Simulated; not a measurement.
**KCaPO4: relaxation and properties**

Aim: for KCaPO4, find the equilibrium cell.

Program: an electronic-structure code. Level of theory: DFT PBE, scalar-relativistic, plane waves, PAW. These are calculated values, not measurements.

## Step 1: Starting point

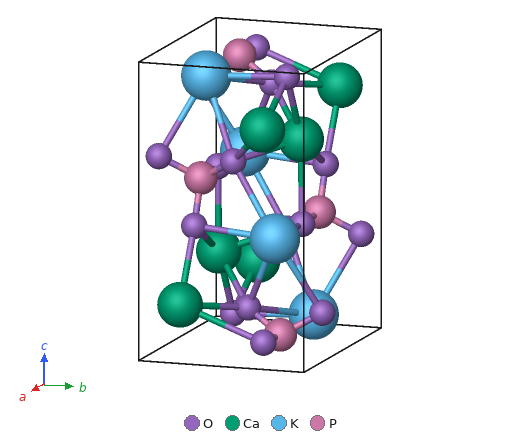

Start, viewed slightly off an axis; oxygen purple, calcium teal, potassium blue, phosphorus pink.

As a file:

```
O Ca K P
1.0
     6.93000    0.00000    0.00000
     0.00000    5.19600    0.00000
     0.00000    0.00000    9.03400
O Ca K P
16 4 4 4
Direct
  0.31450 0.25000 0.06630
  0.68550 0.75000 0.93370
  0.18550 0.75000 0.56630
  0.81450 0.25000 0.43370
  0.29210 0.02520 0.84470
  0.70790 0.97480 0.15530
  0.20790 0.97480 0.34470
  0.79210 0.02520 0.65530
  0.79210 0.47480 0.65530
  0.20790 0.52520 0.34470
  0.70790 0.52520 0.15530
  0.29210 0.47480 0.84470
  0.50950 0.25000 0.58830
  0.49050 0.75000 0.41170
  0.99050 0.75000 0.08830
  0.00950 0.25000 0.91170
  0.99760 0.25000 0.19690
  0.00240 0.75000 0.80310
  0.50240 0.75000 0.69690
  0.49760 0.25000 0.30310
  0.15900 0.25000 0.58580
  0.84100 0.75000 0.41420
  0.34100 0.75000 0.08580
  0.65900 0.25000 0.91420
  0.22970 0.25000 0.91830
  0.77030 0.75000 0.08170
  0.27030 0.75000 0.41830
  0.72970 0.25000 0.58170
```

## Step 2: Quick check of gap, pressure and forces

The input, input.yaml:

```yaml
crystal:
  lattice:
    - [6.93, 0.0, 0.0]
    - [0.0, 5.196, 0.0]
    - [0.0, 0.0, 9.034]
  atoms:
    - { symbol: O, position: [0.3145, 0.25, 0.0663] }
    - { symbol: O, position: [0.6855, 0.75, 0.9337] }
    - { symbol: O, position: [0.1855, 0.75, 0.5663] }
    - { symbol: O, position: [0.8145, 0.25, 0.4337] }
    - { symbol: O, position: [0.2921, 0.0252, 0.8447] }
    - { symbol: O, position: [0.7079, 0.9748, 0.1553] }
    - { symbol: O, position: [0.2079, 0.9748, 0.3447] }
    - { symbol: O, position: [0.7921, 0.0252, 0.6553] }
    - { symbol: O, position: [0.7921, 0.4748, 0.6553] }
    - { symbol: O, position: [0.2079, 0.5252, 0.3447] }
    - { symbol: O, position: [0.7079, 0.5252, 0.1553] }
    - { symbol: O, position: [0.2921, 0.4748, 0.8447] }
    - { symbol: O, position: [0.5095, 0.25, 0.5883] }
    - { symbol: O, position: [0.4905, 0.75, 0.4117] }
    - { symbol: O, position: [0.9905, 0.75, 0.0883] }
    - { symbol: O, position: [0.0095, 0.25, 0.9117] }
    - { symbol: Ca, position: [0.9976, 0.25, 0.1969] }
    - { symbol: Ca, position: [0.0024, 0.75, 0.8031] }
    - { symbol: Ca, position: [0.5024, 0.75, 0.6969] }
    - { symbol: Ca, position: [0.4976, 0.25, 0.3031] }
    - { symbol: K, position: [0.159, 0.25, 0.5858] }
    - { symbol: K, position: [0.841, 0.75, 0.4142] }
    - { symbol: K, position: [0.341, 0.75, 0.0858] }
    - { symbol: K, position: [0.659, 0.25, 0.9142] }
    - { symbol: P, position: [0.2297, 0.25, 0.9183] }
    - { symbol: P, position: [0.7703, 0.75, 0.0817] }
    - { symbol: P, position: [0.2703, 0.75, 0.4183] }
    - { symbol: P, position: [0.7297, 0.25, 0.5817] }
basis:
  ecutwfc: 420
kpoints:
  mp_grid: { grid: [4, 4, 2] }
hamiltonian:
  xc: pbe
scf:
  occupations: { method: gaussian, width: 0.1 }
output:
  forces: true
  stress: true
  eigenvalues: true
```

On the command line:

```bash
$ dft run input.yaml --threads 8 --pin off --max-ram 22528MiB --backend cpu --events-out ev --progress --plain --runs-dir out
```

What it wrote:

```text
Warning: RAYON_NUM_THREADS=8 ignored (pool sized by the plan → 8); use --threads N
Engine: dft, x86_64-unknown-linux-gnu
Pseudopotentials: kind: paw
Pseudopotential: O, paw, valence charge 6, recommended cutoff 420 eV (normal), O.paw
Pseudopotential: Ca, paw, valence charge 10, recommended cutoff 420 eV (normal), Ca.paw
Pseudopotential: K, paw, valence charge 9, recommended cutoff 420 eV (normal), K.paw
Pseudopotential: P, paw, valence charge 5, recommended cutoff 420 eV (normal), P.paw
Functional definition: PBE
  parameter kappa = 0.804
  parameter beta = 0.06672455060314922
  exchange = pbe_x(kappa = kappa, mu = beta*pi^2/3)
  correlation = pbe_c(beta = beta)
Crystal: 28 atoms, lattice volume = 325.299 Å³
Basis set: ecut = 420 eV, 6361 PW (Γ), exchange–correlation on 96×72×128 points (8 copies of the dense FFT grid, shifted against one another)
Bands: 124, of which v1, the nominal top of the filled ones, is band 96 counted from 1 (95 counted from 0)
Symmetry: 8 space group operations
Space group: Pnma (ITA 62), of the structure as read, at distance tolerance 6.9e-5 Å
k-points: 18 of 32
Non-local potential: O, projectors of the file, l = 0: 2, l = 1: 2, l = 2: 1
Non-local potential: Ca, projectors of the file, l = 0: 3, l = 1: 2, l = 2: 2
Non-local potential: K, projectors of the file, l = 0: 3, l = 1: 2, l = 2: 2
Non-local potential: P, projectors of the file, l = 0: 2, l = 1: 2, l = 2: 2
PAW form: soft (Blöchl's): semilocal exchange-correlation on the pseudo side does not see the compensation charge
PAW one-centre angular grid: O, 110 points (default); XC on 64 Gauss nodes
PAW one-centre angular grid: Ca, 110 points (default); XC on 64 Gauss nodes
PAW one-centre angular grid: K, 110 points (default); XC on 64 Gauss nodes
PAW one-centre angular grid: P, 110 points (default); XC on 64 Gauss nodes
Initial density: superposition of atomic densities (neutral atoms: chi_scale 0, normalization atom), corrected by the library's trained network
Initial wavefunctions: pseudopotential atomic-orbital guess
Functional: x = pbe(κ = 0.804, μ = 0.2195149727645171), c = pbe(β = 0.06672455060314922)
SCF iter   1: F=—  HF=-25546.286078 eV  |F-HF|=—  |Δ(HF+E_count)|=         —  Δρ=1.91e-3  dr2=1.19e-2  ethr=1.77e-3  ⟨swp⟩=12.7  Hψ=14406  notcnv=0  defer=8
preconditioner: auto → Resta (q_TF=auto, 2.499 Å⁻¹)  ε∞=3.5  [insulator: Δε(μ)=5.712 eV  Ē_g=17.752 eV  σ=0.100 eV  W_gap=1.00  n_scr=78 (ndim 8)  ℏωp=27.9 eV  f_vac=0.001  D(μ)=0.00/eV (n_scr^D=0)  ε∞_Penn≈3.5]
SCF iter   2: F=—  HF=-25546.288719 eV  |F-HF|=—  |Δ(HF+E_count)|=   2.64e-3  Δρ=9.27e-4  dr2=1.75e-3  ethr=6.22e-6  ⟨swp⟩=2.0  Hψ=3879  notcnv=0  defer=32
SCF iter   3: F=—  HF=-25546.290714 eV  |F-HF|=—  |Δ(HF+E_count)|=   2.00e-3  Δρ=3.27e-4  dr2=3.28e-4  ethr=9.14e-7  ⟨swp⟩=2.1  Hψ=2799  notcnv=0  defer=4
automatic band count: iteration 3 solves 111 bands in place of 124: the levels show a gap, and the empty bands left out lie too high to hold charge; the band table lists the bands solved (type scf.n_extra_bands for more)
SCF iter   4: F=—  HF=-25546.290942 eV  |F-HF|=—  |Δ(HF+E_count)|=   2.27e-4  Δρ=1.15e-4  dr2=3.08e-5  ethr=1.71e-7  ⟨swp⟩=2.0  Hψ=2747  notcnv=0  defer=4
SCF iter   5: F=—  HF=-25546.290323 eV  |F-HF|=—  |Δ(HF+E_count)|=   6.18e-4  Δρ=4.15e-5  dr2=3.80e-6  ethr=1.60e-8  ⟨swp⟩=2.1  Hψ=3522  notcnv=0  defer=4
SCF iter   6: F=—  HF=-25546.290326 eV  |F-HF|=—  |Δ(HF+E_count)|=   2.76e-6  Δρ=1.42e-5  dr2=4.17e-7  ethr=1.98e-9  ⟨swp⟩=2.1  Hψ=3039  notcnv=0  defer=4
SCF iter   7: F=-25546.290326 eV  HF=-25546.290326 eV  |F-HF|=1.37e-8  |Δ(HF+E_count)|=   2.35e-7  Δρ=3.73e-6  dr2=3.46e-8  ethr=5.21e-11  ⟨swp⟩=13.0  Hψ=9248  notcnv=0
SCF 1 converged in 7 iterations: F = -25546.290326 eV  dr2 = 3.46e-8
SCF converged after 7 iterations
Free energy (F): -25546.290326 eV
Harris-Foulkes:  -25546.290326 eV  (|F-HF|=1.37e-8)
Internal energy: -25546.290326 eV  (E = F + TS)
E sigma→0 (E₀):  -25546.290326 eV
Fermi energy:    10.325844 eV
--- Per-component energies (eV) ---
  E_band       = -717.232763
  E_kinetic    = 5392.458039
  E_local      = -9901.630577  (includes V_loc(G=0)·N_el)
  E_nonlocal   = 1213.336403
  E_hartree    = 3368.288306
  E_xc         = -2565.305293
  E_vxc        = -3158.505029  (∫ρ·V_xc dr)
  E_paw        = -11388.444591  (= ΣΔE_a)
  E_vpaw       = -999.506403  (= ΣTr[D̂ρ^β])
  E_aug_tail   = 0.041143  (compensation charges beyond the density's cutoff)
  E_ewald      = -11665.033757
  E_smearing   = -0.000000  (= −TS)
  E_closure    = -0.000000  (closes the sum)
  Σ components = -25546.290326   (vs F -25546.290326, Δ=0.00e0)
--- Forces (eV/Å), atoms counted from 1 ---
  atom   1  O      1.10021756    -0.00000000     5.97493616
  atom   2  O     -1.10021756     0.00000000    -5.97493616
  atom   3  O     -1.10021756     0.00000000     5.97493616
  atom   4  O      1.10021756    -0.00000000    -5.97493616
  atom   5  O      2.72682785    -8.02510223    -4.64791619
  atom   6  O     -2.72682785     8.02510223     4.64791619
  atom   7  O     -2.72682785     8.02510223    -4.64791619
  atom   8  O      2.72682785    -8.02510223     4.64791619
  atom   9  O      2.72682785     8.02510223     4.64791619
  atom  10  O     -2.72682785    -8.02510223    -4.64791619
  atom  11  O     -2.72682785    -8.02510223     4.64791619
  atom  12  O      2.72682785     8.02510223    -4.64791619
  atom  13  O     -1.63479144     0.00000000    -1.08128798
  atom  14  O      1.63479144    -0.00000000     1.08128798
  atom  15  O      1.63479144    -0.00000000    -1.08128798
  atom  16  O     -1.63479144     0.00000000     1.08128798
  atom  17  Ca     0.03772557     0.00000000     0.02068997
  atom  18  Ca    -0.03772557    -0.00000000    -0.02068997
  atom  19  Ca    -0.03772557    -0.00000000     0.02068997
  atom  20  Ca     0.03772557     0.00000000    -0.02068997
  atom  21  K     -0.42796671     0.00000000     0.22893064
  atom  22  K      0.42796671    -0.00000000    -0.22893064
  atom  23  K      0.42796671    -0.00000000     0.22893064
  atom  24  K     -0.42796671     0.00000000    -0.22893064
  atom  25  P     -4.93016625     0.00000000     2.23694268
  atom  26  P      4.93016625    -0.00000000    -2.23694268
  atom  27  P      4.93016625    -0.00000000     2.23694268
  atom  28  P     -4.93016625     0.00000000    -2.23694268
  max |Σ_I F_I| component: 8.88e-16 eV/Å
--- Stress (GPa, compression-positive) ---
       20.588021       0.000000      -0.000000
        0.000000      44.329032       0.000000
       -0.000000       0.000000      34.115762
  P = ⅓ Tr σ = 33.0109 GPa (330.109 kbar)
--- Band table (eV; the first three rows and the last of 18) ---
  k-point 0: bands = ["-30.9789", "-30.9771", "-30.9615", "-30.9599", "-19.7588", "-19.7407", "-19.7017", "-19.7005", "-13.9682", "-13.9667", "-13.8533", "-13.8369", "-12.4212", "-12.2696", "-12.2372", "-12.2092", "-12.1402", "-12.0229", "-12.0149", "-12.0108", "-11.9307", "-11.9039", "-11.8874", "-11.8621", "-10.8754", "-10.8718", "-10.7772", "-10.6332", "-10.6278", "-10.6128", "-10.4798", "-10.3857", "-10.1070", "-9.9624", "-9.9368", "-9.9119", "-3.5927", "-3.5448", "-3.4971", "-3.4483", "-3.4441", "-3.4421", "-3.4272", "-3.3436", "-3.3170", "-3.2702", "-3.2407", "-3.2284", "0.0936", "0.6034", "0.7555", "0.8144", "1.8385", "2.1385", "2.1428", "2.2472", "2.2704", "2.3532", "2.4345", "2.4920", "2.5059", "2.5913", "2.7130", "2.7418", "3.9117", "4.1884", "4.2042", "4.2329", "4.3933", "4.5076", "4.5226", "4.7035", "4.7112", "4.7648", "4.9538", "5.0007", "5.1717", "5.1856", "5.4702", "5.4859", "5.5096", "5.7448", "5.8021", "5.8188", "6.4983", "6.5497", "6.6729", "6.7321", "6.8902", "6.9877", "6.9920", "7.0034", "7.0200", "7.2327", "7.2929", "7.4583", "13.1934", "13.8252", "13.9051", "14.0205", "14.0944", "14.1386", "14.2035", "14.2825", "14.5376", "14.5482", "14.5729", "14.8146", "14.8701", "14.9500", "14.9969"]
  k-point 1: bands = ["-30.9781", "-30.9781", "-30.9607", "-30.9607", "-19.7504", "-19.7504", "-19.7005", "-19.7005", "-13.9302", "-13.9302", "-13.8887", "-13.8887", "-12.2538", "-12.2538", "-12.2513", "-12.2513", "-12.0491", "-12.0491", "-12.0302", "-12.0302", "-12.0166", "-12.0166", "-11.8755", "-11.8755", "-10.8734", "-10.8734", "-10.6267", "-10.6267", "-10.6205", "-10.6205", "-10.4832", "-10.4832", "-10.0475", "-10.0475", "-9.9126", "-9.9126", "-3.5228", "-3.5228", "-3.4667", "-3.4667", "-3.4176", "-3.4176", "-3.3840", "-3.3840", "-3.3649", "-3.3649", "-3.2447", "-3.2447", "0.3728", "0.3728", "0.7405", "0.7405", "1.9536", "1.9536", "2.1718", "2.1718", "2.3438", "2.3438", "2.4923", "2.4923", "2.5040", "2.5040", "2.7327", "2.7327", "4.0495", "4.0495", "4.2133", "4.2133", "4.5120", "4.5120", "4.5702", "4.5702", "4.9098", "4.9098", "5.1599", "5.1599", "5.1770", "5.1770", "5.2231", "5.2231", "5.6727", "5.6727", "5.7248", "5.7248", "6.7100", "6.7100", "6.7274", "6.7274", "6.8457", "6.8457", "6.8975", "6.8975", "7.0881", "7.0881", "7.3374", "7.3374", "13.6496", "13.6496", "13.8431", "13.8431", "14.1031", "14.1031", "14.4064", "14.4064", "14.5853", "14.5853", "14.8166", "14.8166", "15.0092", "15.0092", "15.0095"]
  k-point 2: bands = ["-30.9785", "-30.9773", "-30.9612", "-30.9601", "-19.7480", "-19.7317", "-19.7074", "-19.7031", "-13.9290", "-13.9259", "-13.8986", "-13.8844", "-12.4452", "-12.2482", "-12.1622", "-12.1525", "-12.1240", "-12.0976", "-12.0357", "-12.0246", "-12.0062", "-12.0020", "-11.9303", "-11.8761", "-10.9237", "-10.7711", "-10.7334", "-10.6993", "-10.6049", "-10.5806", "-10.4979", "-10.3945", "-10.0725", "-9.9601", "-9.9342", "-9.9178", "-3.4848", "-3.4830", "-3.4265", "-3.4216", "-3.4173", "-3.3585", "-3.3292", "-3.3243", "-3.3020", "-3.2562", "-3.2526", "-3.2512", "0.3691", "0.7449", "0.8920", "0.9250", "1.8586", "2.0366", "2.0962", "2.2002", "2.2216", "2.2270", "2.4078", "2.5409", "2.5463", "2.5534", "2.6468", "2.7406", "3.9312", "3.9509", "4.2094", "4.2477", "4.2786", "4.2993", "4.5831", "4.7349", "4.8129", "4.8664", "4.9538", "5.0297", "5.0811", "5.1643", "5.3169", "5.3551", "5.4429", "5.4909", "5.6446", "5.7497", "6.4283", "6.4529", "6.5382", "6.7771", "6.8123", "6.8368", "6.8498", "6.9705", "6.9806", "7.1665", "7.2155", "7.3170", "13.6998", "13.8073", "13.9771", "13.9997", "14.1597", "14.2733", "14.2879", "14.2985", "14.5140", "14.6319", "14.7993", "14.9116", "14.9220", "14.9280", "15.0710"]
  k-point 17: bands = ["-30.9692", "-30.9692", "-30.9692", "-30.9692", "-19.7191", "-19.7191", "-19.7191", "-19.7191", "-13.9204", "-13.9204", "-13.9204", "-13.9204", "-12.2840", "-12.2840", "-12.2840", "-12.2840", "-12.0895", "-12.0895", "-12.0895", "-12.0895", "-11.9557", "-11.9557", "-11.9557", "-11.9557", "-10.7385", "-10.7385", "-10.7385", "-10.7385", "-10.5436", "-10.5436", "-10.5436", "-10.5436", "-9.9309", "-9.9309", "-9.9309", "-9.9309", "-3.4980", "-3.4980", "-3.4980", "-3.4980", "-3.3633", "-3.3633", "-3.3633", "-3.3633", "-3.2202", "-3.2202", "-3.2202", "-3.2202", "0.9118", "0.9118", "0.9118", "0.9118", "2.1618", "2.1618", "2.1618", "2.1618", "2.4690", "2.4690", "2.4690", "2.4690", "2.7236", "2.7236", "2.7236", "2.7236", "4.0925", "4.0925", "4.0925", "4.0925", "4.3516", "4.3516", "4.3516", "4.3516", "4.5931", "4.5931", "4.5931", "4.5931", "5.2295", "5.2295", "5.2295", "5.2295", "5.3057", "5.3057", "5.3057", "5.3057", "6.5204", "6.5204", "6.5204", "6.5204", "6.8228", "6.8228", "6.8228", "6.8228", "7.0243", "7.0243", "7.0243", "7.0243", "13.9787", "13.9787", "13.9787", "13.9787", "14.3918", "14.3918", "14.3918", "14.3918", "14.7469", "14.7469", "14.7469", "14.7469", "14.9431", "14.9431", "14.9431"]
```

It took 3.9 s on 8 threads of Intel Xeon 6975P-C (Granite Rapids), shared host; peak memory 2.1 GiB.

From the probe: pressure 33.0 GPa, largest force 9.67 eV/Å, gap on this mesh 5.74 eV. With stress or forces this large, a rough relaxation on a coarse mesh goes ahead of the careful one.

(Part 1 of 3 ends here.)
